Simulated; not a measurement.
# CdCl2 (model cell, started as fluorite): a soft mode frozen in, part 2 of 2

Which phase does CdCl2 (model cell, started as fluorite) fall into along its unstable mode, and how much energy does it gain?

DFT LDA, scalar-relativistic, plane waves, PAW.

So far, highest frequency on the path or at a solved wavevector (cm⁻¹): step 2 (response at finite wavevector) 265. Also lowest frequency on the path (cm⁻¹): step 2 -149.

The structure was built from a prototype and need not be the compound's stable phase.

### 5. Energy along the mode, all amplitudes (two of the runs are shown above)

An imaginary frequency means negative curvature, so the energy should fall and then rise again as anharmonic terms take over.

This step gave:

```yaml
depth_at_the_lowest_point_sampled: 65.52 meV/atom
largest_atomic_shift_at_that_point: 0.45 Å
```

Energy from the parent against largest atomic shift:

| largest atomic shift (Å) | energy from the parent (meV/atom) |
| --- | --- |
| 0.000 | 0 |
| 0.040 | -1.12 |
| 0.080 | -4.38 |
| 0.140 | -12.7 |
| 0.220 | -28.0 |
| 0.320 | -48.2 |
| 0.450 | -65.5 |
| 0.600 | -60.3 |

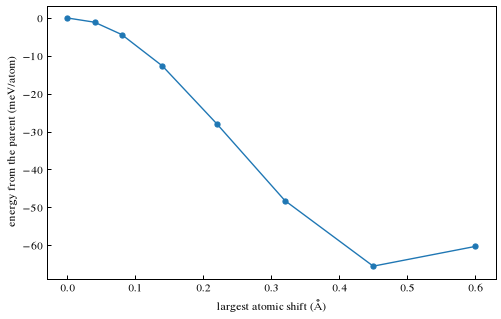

Energy from the parent against largest atomic shift.

Displacement at unit largest shift by atom:

| atom | x (Å) | y (Å) | z (Å) | size |
| --- | --- | --- | --- | --- |
| Cd1 | 0.00 | 0.00 | 0.00 | 0.00 |
| Cd2 | 0.00 | 0.00 | 0.00 | 0.00 |
| Cd3 | 0.00 | 0.00 | 0.00 | 0.00 |
| Cd4 | 0.00 | 0.00 | 0.00 | 0.00 |
| Cl5 | 1.00 | 0.00 | 0.00 | 1.00 |
| Cl6 | -1.00 | 0.00 | 0.00 | 1.00 |
| Cl7 | 0.00 | 0.00 | 1.00 | 1.00 |
| Cl8 | 0.00 | 0.00 | -1.00 | 1.00 |
| Cl9 | 0.00 | 0.00 | -1.00 | 1.00 |
| Cl10 | 0.00 | 0.00 | 1.00 | 1.00 |
| Cl11 | -1.00 | 0.00 | 0.00 | 1.00 |
| Cl12 | 1.00 | 0.00 | 0.00 | 1.00 |

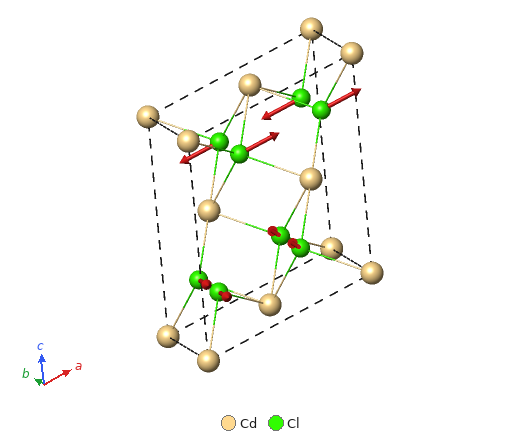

Displacement at unit largest shift as arrows, the longest 1 Å. Some periodic images of atoms are drawn too.

The lowest of the steps tried is at 0.45 Å, 65.5 meV/atom below the parent; the bottom of the well need not coincide with a step.

### 6. Relaxation from the frozen mode

Starting from the lowest point found, all atoms and the cell are let go, so that strain and other modes of the same symmetry can join in.

File input.yaml:

```yaml
crystal:
  lattice:
    - [0.0, 0.0, -6.3685686179]
    - [6.3685686179, 0.0, 0.0]
    - [3.184284309, -6.3685686179, -3.184284309]
  atoms:
    - { symbol: Cd, position: [0.5, 0.5, 0.0] }
    - { symbol: Cd, position: [0.0, 0.0, 0.0] }
    - { symbol: Cd, position: [0.25, 0.75, 0.5] }
    - { symbol: Cd, position: [0.75, 0.25, 0.5] }
    - { symbol: Cl, position: [0.625, 0.6956595197, 0.25] }
    - { symbol: Cl, position: [0.125, 0.0543404803, 0.25] }
    - { symbol: Cl, position: [0.3043404803, 0.875, 0.75] }
    - { symbol: Cl, position: [0.9456595197, 0.375, 0.75] }
    - { symbol: Cl, position: [0.4456595197, 0.375, 0.75] }
    - { symbol: Cl, position: [0.8043404803, 0.875, 0.75] }
    - { symbol: Cl, position: [0.125, 0.5543404803, 0.25] }
    - { symbol: Cl, position: [0.625, 0.1956595197, 0.25] }
kpoints:
  mp_grid: { grid: [4, 4, 4] }
hamiltonian:
  xc: lda
scf:
  occupations: { method: fixed }
output:
  forces: true
  stress: true
  eigenvalues: true
relax:
  adjacent_minimum: "off"
  f_tol: 0.002
  max_steps: 120
  cell: { stress_tol: 0.03 }
```

Command:

```console
$ dft run input.yaml --threads 4 --pin off --max-ram 7168MiB --backend cpu --events-out ev --progress --plain --runs-dir out
```

Numbers of over 12 decimals in the logs are rounded to 6 here.

The log of the run:

```text
[...]
Crystal: 12 atoms, lattice volume = 258.301 Å³
Basis set: ecut = 420 eV, 5021 PW (Γ)
Bands: 82, of which v1, the nominal top of the filled ones, is band 68 counted from 1 (67 counted from 0)
Symmetry: 16 space group operations
[...]
k-points: 13 of 64
[...]
SCF iter   1: F=—  HF=-40835.241878 eV  |F-HF|=—  |Δ(HF+E_count)|=         —  Δρ=9.04e-3  dr2=1.77e-1  ethr=1.77e-3  ⟨swp⟩=5.0  Hψ=3322  notcnv=0  defer=150
[...]
SCF iter   7: F=-40835.179938 eV  HF=-40835.179938 eV  |F-HF|=9.77e-9  |Δ(HF+E_count)|=   4.33e-7  Δρ=3.14e-6  dr2=2.44e-8  ethr=7.35e-11  ⟨swp⟩=12.3  Hψ=5674  notcnv=0
SCF 1 converged in 7 iterations: F = -40835.179938 eV  dr2 = 2.44e-8
[...]
relax step   1: F+E_penalty+E_count = -40835.17993843 eV  Δ(F+E_penalty+E_count) = +0.000e0 eV  max|allowed force component| = 9.950e-2 eV/Å  Δτ_max = 0.0000 Å  P = +1.833 GPa  Ω = 258.301 Å³  (7 SCF iters, dr2 threshold 1.00e-7 eV, accepted)
Crystal: 12 atoms, lattice volume = 280.000 Å³
Basis set: ecut = 420 eV, 5485 PW (Γ)
[...]
iter 1 solved again at ethr=7.98e-5 eV; its pass at ethr=3.10e-3 eV (dr2=1.09e-1 eV) is discarded
[...]
SCF iter   6: F=-40835.272438 eV  HF=-40835.272437 eV  |F-HF|=8.65e-7  |Δ(HF+E_count)|=   1.10e-5  Δρ=1.73e-5  dr2=9.88e-7  ethr=8.82e-10  ⟨swp⟩=10.2  Hψ=5569  notcnv=0
SCF 2 converged in 6 iterations: F = -40835.272438 eV  dr2 = 9.88e-7
relax step   2: F+E_penalty+E_count = -40835.27243778 eV  Δ(F+E_penalty+E_count) = -9.250e-2 eV  max|allowed force component| = 1.043e-1 eV/Å  Δτ_max = 0.1102 Å  P = -1.682 GPa  Ω = 280.000 Å³  energy of the carried Pulay correction = -1.789e-3 eV  (6 SCF iters, dr2 threshold 1.20e-6 eV, accepted)
Crystal: 12 atoms, lattice volume = 273.856 Å³
Basis set: ecut = 420 eV, 5325 PW (Γ)
[...]
SCF iter   5: F=-40835.308882 eV  HF=-40835.308882 eV  |F-HF|=4.23e-7  |Δ(HF+E_count)|=   1.22e-6  Δρ=1.43e-5  dr2=8.33e-7  ethr=8.82e-10  ⟨swp⟩=7.7  Hψ=5436  notcnv=0
SCF 3 converged in 5 iterations: F = -40835.308882 eV  dr2 = 8.33e-7
relax step   3: F+E_penalty+E_count = -40835.30888193 eV  Δ(F+E_penalty+E_count) = -3.644e-2 eV  max|allowed force component| = 7.821e-2 eV/Å  Δτ_max = 0.0198 Å  P = -0.768 GPa  Ω = 273.856 Å³  energy of the carried Pulay correction = -1.297e-3 eV  (5 SCF iters, dr2 threshold 1.20e-6 eV, accepted)
[...]
relax step   4: F+E_penalty+E_count = -40835.32358034 eV  Δ(F+E_penalty+E_count) = -1.470e-2 eV  max|allowed force component| = 9.381e-3 eV/Å  Δτ_max = 0.0407 Å  P = +0.065 GPa  Ω = 272.384 Å³  energy of the carried Pulay correction = -1.178e-3 eV  (4 SCF iters, dr2 threshold 1.20e-6 eV, accepted)
[...]
relax step   5: F+E_penalty+E_count = -40835.32407316 eV  Δ(F+E_penalty+E_count) = -4.928e-4 eV  max|allowed force component| = 3.618e-4 eV/Å  Δτ_max = 0.0063 Å  P = -0.003 GPa  Ω = 272.252 Å³  energy of the carried Pulay correction = -1.167e-3 eV  (5 SCF iters, dr2 threshold 6.59e-8 eV, accepted)
[...]
SCF iter   6: F=-40835.325132 eV  HF=-40835.325132 eV  |F-HF|=0.00e0  |Δ(HF+E_count)|=  4.37e-11  Δρ=4.81e-8  dr2=8.72e-12  ethr=1.00e-12  ⟨swp⟩=11.8  Hψ=5090  notcnv=0
SCF 6 converged in 6 iterations: F = -40835.325132 eV  dr2 = 8.72e-12
relax step   6: F+E_penalty+E_count = -40835.32513221 eV  Δ(F+E_penalty+E_count) = -1.059e-3 eV  max|allowed force component| = 3.639e-4 eV/Å  Δτ_max = 0.0000 Å  P = -0.004 GPa  Ω = 272.252 Å³  stress off target by 8.29e-3 GPa  SCF on the basis re-selected at this cell (its energy is not comparable with the rows above)  (6 SCF iters)
basis re-selected at this cell: Δ(F+E_penalty+E_count) = -1.059e-3 eV, ΔP = -0.001 GPa vs the last step (what re-selecting the basis moved, of the pressure what is left beyond the Pulay correction that the steps carried, after the strain that the cell walked since its last selection, with what the two solves' SCF thresholds leave and, on support functions, any second-order correction that the steps lacked; it is no m [...]
SCF converged after 6 iterations
Free energy (F): -40835.325132 eV
[...]
Internal energy: -40835.325132 eV  (E = F + TS)
E sigma→0 (E₀):  -40835.325132 eV
Fermi energy:    5.171686 eV
[...]
--- Forces (eV/Å), atoms counted from 1 ---
  atom   1  Cd    -0.00000000    -0.00000000     0.00000000
  atom   2  Cd    -0.00000000    -0.00000000     0.00000000
  atom   3  Cd     0.00000000     0.00000000    -0.00000000
  atom   4  Cd     0.00000000     0.00000000    -0.00000000
  atom   5  Cl    -0.00036386    -0.00000000     0.00000000
  atom   6  Cl     0.00036386     0.00000000    -0.00000000
  atom   7  Cl    -0.00000000     0.00000000    -0.00036386
  atom   8  Cl     0.00000000    -0.00000000     0.00036386
  atom   9  Cl     0.00000000    -0.00000000     0.00036386
  atom  10  Cl    -0.00000000     0.00000000    -0.00036386
  atom  11  Cl     0.00036386     0.00000000    -0.00000000
  atom  12  Cl    -0.00036386    -0.00000000     0.00000000
  max |Σ_I F_I| component: 4.34e-18 eV/Å
--- Stress (GPa, compression-positive) ---
       -0.008288      -0.000000      -0.000000
       -0.000000       0.003094       0.000000
       -0.000000       0.000000      -0.008288
  P = ⅓ Tr σ = -0.0045 GPa (-0.045 kbar)
--- Band table (eV; the first three rows and the last of 13) ---
  k-point 0: bands = [... 64 lower, 4.9755, 5.0716, 5.1551, 5.1551, 7.2265, 8.8048, 10.4427, 10.8424, ... 10 higher]
  k-point 1: bands = [... 64 lower, 4.7983, 5.0249, 5.1564, 5.1564, 7.9738, 8.7875, 10.0960, 10.1343, ... 10 higher]
  k-point 2: bands = [... 64 lower, 5.1497, 5.1497, 5.1717, 5.1717, 9.1511, 9.1511, 9.1794, 9.1794, ... 10 higher]
  k-point 12: bands = [... 64 lower, 4.6755, 4.6755, 4.6755, 4.6755, 9.4679, 9.4679, 9.4679, 9.4679, ... 10 higher]
--- Relaxed structure (5 steps of the walk, 5 accepted, 1 SCFs on fresh bases) ---
  F+E_penalty+E_count = -40835.32513221 eV   max|allowed force component| = 3.639e-4 eV/Å   (the final SCF, on the basis selected at the relaxed cell)
  cell:  # Å, volume = 272.2519 Å³
    - [1.466937260860446e-17, 2.5745837369212595e-11, -6.558542]
    - [6.558542, 2.574583980912255e-11, -1.4669372608594884e-17]
    - [3.279271, -6.329310, -3.279271]
  atoms:
    - { symbol: Cd, position: [0.5, 0.5, 0] }
    - { symbol: Cd, position: [1.1349511824220141e-18, 1.3619414188851738e-19, 0] }
    - { symbol: Cd, position: [0.250000, 0.750000, 0.500000] }
    - { symbol: Cd, position: [0.75, 0.250000, 0.500000] }
    - { symbol: Cl, position: [0.625000, 0.715266, 0.250000] }
    - { symbol: Cl, position: [0.125000, 0.034734, 0.250000] }
    - { symbol: Cl, position: [0.284734, 0.875000, 0.750000] }
    - { symbol: Cl, position: [0.965266, 0.375000, 0.750000] }
    - { symbol: Cl, position: [0.465266, 0.375000, 0.75] }
    - { symbol: Cl, position: [0.784734, 0.875000, 0.750000] }
    - { symbol: Cl, position: [0.125000, 0.534734, 0.250000] }
    - { symbol: Cl, position: [0.625000, 0.215266, 0.250000] }
```

Run time: 24 s. Hardware: 4 threads of Intel Xeon Platinum 8488C (Sapphire Rapids), shared host; peak memory 0.89 GiB.

The steps of the relaxation:

| step | energy less that of the first step (eV) | largest force component (eV/Å) | pressure (GPa) | volume (Å³) |
| --- | --- | --- | --- | --- |
| 1 | 0.0000 | 0.0995 | 1.83 | 258.30 |
| 2 | -0.0925 | 0.1043 | -1.68 | 280.00 |
| 3 | -0.1289 | 0.0782 | -0.77 | 273.86 |
| 4 | -0.1436 | 0.0094 | 0.07 | 272.38 |
| 5 | -0.1441 | 0.0004 | 0.00 | 272.25 |
| 6* | -0.1452 | 0.0004 | 0.00 | 272.25 |

Relaxation steps marked * repeat the geometry before them on a plane-wave basis chosen anew for their cell, so energy and pressure can jump there.

Forces are held to the 16 operations that the run works with; a distortion that breaks them can't arise in this run.

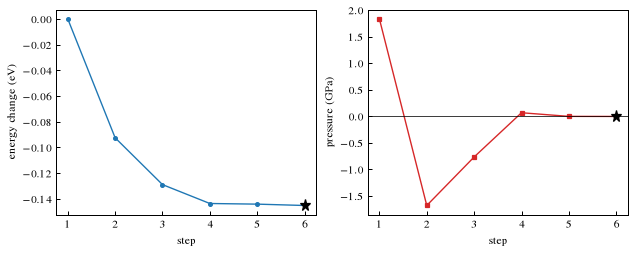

Energy and pressure along the relaxation. Stars mark steps on a basis chosen anew.

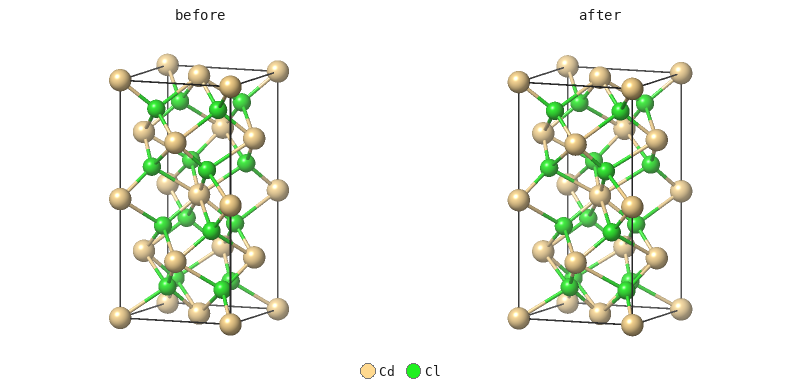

Before and after, at one scale.

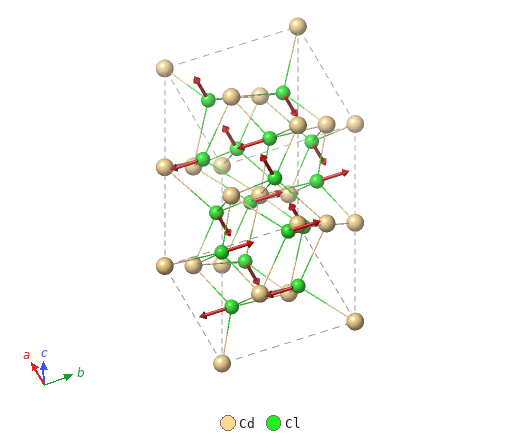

Displacements in the relaxation, exaggerated, measured against the changing cell; the longest in the cell stands for 0.13 Å. Some periodic images of atoms are drawn too.

| conventional cell, symmetrised | before | after | change |
| --- | --- | --- | --- |
| a (Å) | 6.369 | 6.559 | +3.0 % |
| b (Å) | 6.369 | 6.559 | +3.0 % |
| c (Å) | 12.737 | 12.659 | -0.6 % |
| volume (Å³/atom) | 21.53 | 22.69 | +5.4 % |

The atoms that moved most (Å, as changes of fractional coordinates times the final cell):

| atom | dx | dy | dz | length |
| --- | --- | --- | --- | --- |
| Cl7 | 0.000 | 0.000 | 0.129 | 0.129 |
| Cl10 | 0.000 | 0.000 | 0.129 | 0.129 |
| Cl8 | 0.000 | 0.000 | -0.129 | 0.129 |
| Cl9 | 0.000 | 0.000 | -0.129 | 0.129 |
| Cl6 | -0.129 | 0.000 | 0.000 | 0.129 |
| Cl12 | 0.129 | 0.000 | 0.000 | 0.129 |
| Cl11 | -0.129 | 0.000 | 0.000 | 0.129 |
| Cl5 | 0.129 | 0.000 | 0.000 | 0.129 |

The relaxed structure:

```xyz
12
Lattice="0.0000 0.0000 -6.5585 6.5585 0.0000 0.0000 3.2793 -6.3293 -3.2793" Properties=species:S:1:pos:R:3 pbc="T T T"
Cd    3.2793    0.0000   -3.2793
Cd    0.0000    0.0000    0.0000
Cd    6.5585   -3.1647   -3.2793
Cd    3.2793   -3.1647   -6.5585
Cl    5.5109   -1.5823   -4.9189
Cl    1.0476   -1.5823   -1.6396
Cl    8.1982   -4.7470   -4.3269
Cl    4.9189   -4.7470   -8.7902
Cl    4.9189   -4.7470   -5.5109
Cl    8.1982   -4.7470   -7.6062
Cl    4.3269   -1.5823   -1.6396
Cl    2.2316   -1.5823   -4.9189
```

This step gave:

```yaml
pressure: -0.004494 GPa
gap_on_the_k_mesh: 2.055 eV
volume_per_atom: 22.69 Å³
```

The distorted start has space group I4_1/acd; the relaxation ends in I4_1/acd.

### 7. The phases reached

The phases reached along the modes that were followed are set side by side.

Energies are those of the first relaxation, on the mesh of the frozen mode; space group, volume and gap are those of the last relaxation. Phases, by row:

| mode frozen in | space group | energy from parent (meV/atom) | volume (Å³/atom) | gap on mesh (eV) | lowest zone-centre optical mode (cm⁻¹) | largest shift (Å) |
| --- | --- | --- | --- | --- | --- | --- |
| parent | Fm-3m | 0 | 21.52 | 1.443 | – | – |
| q = (0, -0.5, -0.5), 149i cm⁻¹ | P4_2/nmc | -125.5 | 23.05 | 2.523 | 24.8 | 0.637 |
| q = (0.25, -0.5, -0.25), 127i cm⁻¹ | I4_1/acd | -77.62 | 22.69 | 2.055 | – | 0.592 |

### 8. Results

* unstable mode of the parent: q = (0.25, -0.5, -0.25), 127i cm⁻¹
* depth at the lowest point sampled: 65.5 meV/atom
* largest atomic shift at that point: 0.45 Å
* space group reached (within 0.01 Å): I4_1/acd
* energy gained over the parent (first relaxation, on the mesh of the frozen mode): 77.6 meV/atom
* volume per atom, phase reached: 22.7 Å³
* gap on the k-mesh, phase reached: 2.05 eV

What this shows: Along this mode the structure falls into I4_1/acd, 77.6 meV/atom below the parent. At the parent's cell the well is 65.52 meV/atom deep on the steps tried, with its lowest point at a shift of 0.45 Å. Relaxing atoms and cell changes the gain by +12.10 meV/atom against the lowest step (energies at zero smearing). The modes of the phase reached were not computed on this path. Of the 2 patterns followed to their end from this parent, this one ends 47.9 meV/atom above the lowest, P4_2/nmc. Each path keeps the symmetry of its pattern, so a lower phase may lie along a pattern not tried. The program warns that the interpolation holds no quadrupole term, so branches close to Γ can be off in this crystal. The starting cell was built on a prototype and not taken from a measurement, so the phase need not exist.

[Logs are printed without paths, hosts, clocks, repeated set-up lines and the standing remarks that a program may print on its own settings, such as how far it seeks lower states.]

[Hosts, paths, dates, database ids (printed as entryN), source tags and the programs' standing remarks are cut or masked in the printed files.]
